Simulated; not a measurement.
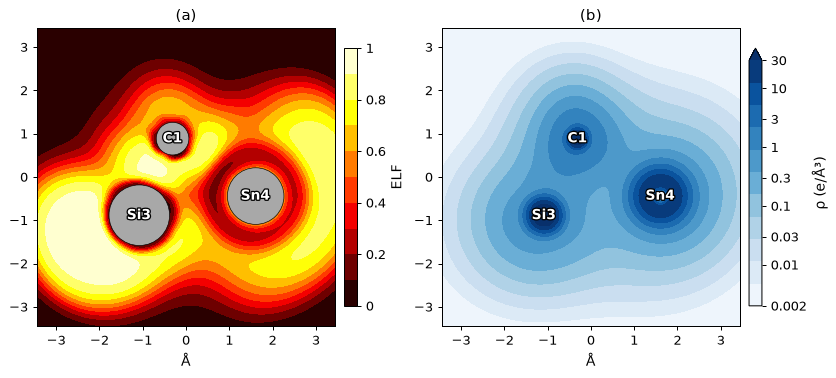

CH2ClSiSn (charge −1). (a) electron localisation function; (b) electron density on the plane of atoms C1, Sn4 and Si3. Grey discs cover the atomic cores in the ELF map.

Geometry: BLYP-D3(BJ)/def2-SVPD; core potentials replace the inner electrons of Sn.

All numbers below come from isolated molecule in a Gaussian basis; Kohn-Sham density functional theory, functional PBE0.

Input file:

```
crystal:
  periodic: [false, false, false]
  atoms:
    - {symbol: C, position_ang: [0.626102, 1.274336, 0.272928]}
    - {symbol: Cl, position_ang: [-1.590199, 3.203707, -0.736623]}
    - {symbol: Si, position_ang: [-0.805025, 0.835307, -0.942299]}
    - {symbol: Sn, position_ang: [-1.237693, 1.563447, 1.645878]}
    - {symbol: H, position_ang: [1.173279, 0.368858, 0.618969]}
    - {symbol: H, position_ang: [1.310760, 2.130534, 0.137008]}
basis:
  gaussian: {orbitals: def2-TZVPD}
total_charge: -1
hamiltonian: {xc: pbe0}
output: {forces: true, orbitals: {seedname: orbitals}}
```

Command:

```sh
dft run input.yaml --threads 2 --pin off --max-ram 4350MiB --events-out events.jsonl --progress --plain --runs-dir runs
```

Question: What does the map show?

Answer: The section cuts through C, Si and Sn sites. C–Si (1.93 Å): the density is about 0.84 e/Å³ at the midpoint; the ELF peaks at about 0.90 between the atoms: localised, covalent bonding. C–Sn (2.33 Å): ρ at the midpoint is about 0.49 e/Å³; the ELF peaks at about 0.85 in the valence shell of C, 0.8 Å from its nucleus, and drops to about 0.20 between the two atoms. Si–Sn (2.72 Å): ρ is about 0.32 e/Å³ halfway; the ELF peaks at about 0.60 in the valence shell of Si, 1.1 Å from its nucleus, and is about 0.45 at the midpoint. The ELF also peaks beside Si3, away from the bonds: lone-pair regions.

Time and hardware: the run behind this (6 atoms in its input) needed 6.6 s (wall time) on 2 threads of Arm Neoverse V2. The host was shared with other jobs. The program was a development build.
